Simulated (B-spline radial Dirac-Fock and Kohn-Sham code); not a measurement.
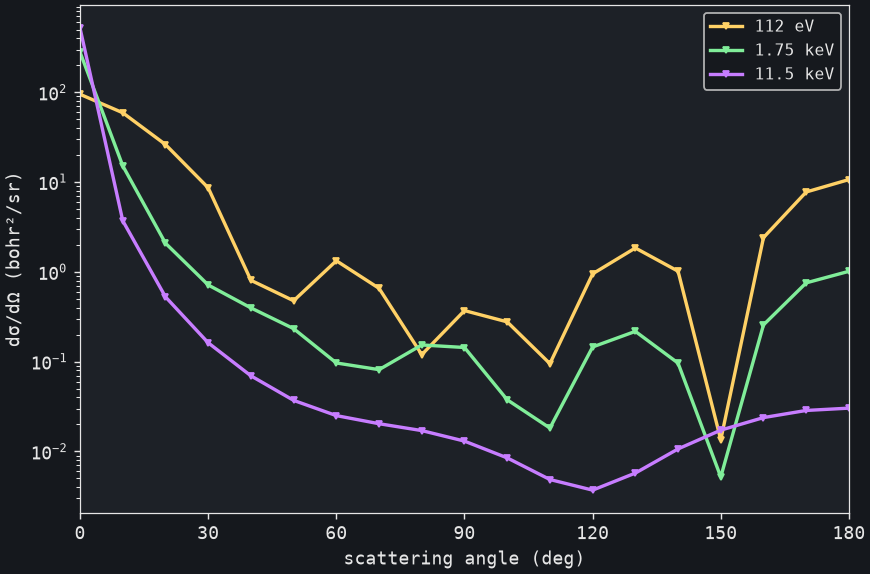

Differential cross section for elastic electron scattering against angle at 112 eV, 1.75 keV and 11.5 keV, computed at the marked angles. Species: neutral flerovium. Level of theory: Dirac partial waves in the static Dirac–Fock field with Furness–McCarthy exchange, no polarisation or absorption; calculated with a B-spline radial code.

What does this calculation give for the integrated and first transport cross sections at 112 eV, and for the share scattered backwards?

Answer. 37.1 and 14.0 bohr²; 17 % goes into the backward hemisphere.
